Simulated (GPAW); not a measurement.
Solvation calculation of GeH$_{2}$OF

- system: GeH$_{2}$OF, multiplicity 2
- method: LDA (PW92)/sz(dzp), UKS, scalar-relativistic datasets, continuum, electrostatics alone, water's cavity solvent toluene (GPAW 26.7.0)

The geometry comes from this level: GFN2-xTB.

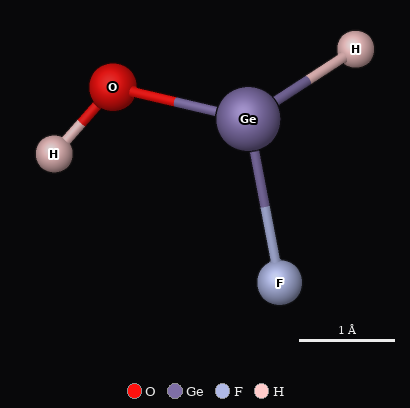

**Figure 1.** The input geometry (ball-and-stick view, seen at a tilt). Sticks mark near contacts.

### Input file (solv.py)
```python
import numpy as np
from ase import Atoms
from ase.units import Debye, kcal, mol
from gpaw import GPAW
from gpaw.solvation import EffectivePotentialCavity, GradientSurface, LinearDielectric, Power12Potential, SolvationGPAW

# Set up the molecule
atoms = Atoms(['O', 'Ge', 'F', 'H', 'H'],
    positions=[[  0.991670,  -0.633540,   0.127790],
               [ -0.452770,   0.197120,   0.695850],
               [ -0.624800,   1.444390,  -0.632530],
               [  1.670110,  -0.146020,  -0.336940],
               [ -1.584210,  -0.861950,   0.145830]])
atoms.center(vacuum=5.0)
atoms.set_initial_magnetic_moments([1.0, 0.0, 0.0, 0.0, 0.0])

# GPAW settings
calculator = GPAW(mode='lcao',
                  basis='sz(dzp)',
                  h=0.22,
                  xc='LDA',
                  occupations={'name': 'fermi-dirac', 'width': 0.05, 'fixmagmom': True},
                  maxiter=100,
                  symmetry='off',
                  legacy_gpaw=True,
                  txt='mol.txt')
atoms.calc = calculator
e_gas = atoms.get_potential_energy()
mu_gas = np.linalg.norm(atoms.get_dipole_moment()) / Debye

# Dielectric constant of toluene; cavity of the water model, electrostatics alone
solvent = dict(cavity=EffectivePotentialCavity(effective_potential=Power12Potential(atomic_radii={'H': 1.09}, u0=0.18),
                                               temperature=298.15, surface_calculator=GradientSurface()),
               dielectric=LinearDielectric(epsinf=2.37),
               interactions=[])
calculator = SolvationGPAW(mode='lcao',
                           basis='sz(dzp)',
                           h=0.22,
                           xc='LDA',
                           occupations={'name': 'fermi-dirac', 'width': 0.05, 'fixmagmom': True},
                           maxiter=100,
                           symmetry='off',
                           txt='solvated.txt',
                           **solvent)
atoms.calc = calculator
e_sol = atoms.get_potential_energy()
mu_sol = np.linalg.norm(atoms.get_dipole_moment()) / Debye
dg = (e_sol - e_gas) / (kcal / mol)
print(f'Electrostatic solvation energy: {dg:.2f} kcal/mol')
print(f'Dipole {mu_gas:.3f} D in gas, {mu_sol:.3f} D in solution')
```

Launched with:
```bash
python solv.py
```

### Output
```
Electrostatic solvation energy: -2.23 kcal/mol
Dipole 1.494 D in gas, 1.622 D in solution
```

### Summary

- outcome: converged
- energy relative to the program's reference atoms: −16.6328 eV
- basis functions: 14
- dipole moment: 1.62 D
- hardware: 1 thread of Intel Xeon @ 2.70GHz, 189 GiB of memory available, shared host
- wall time: 62 s
- peak memory: 0.71 GiB

### Notes

On so coarse a grid the energy depends on the position of the molecule, which gives spurious forces.
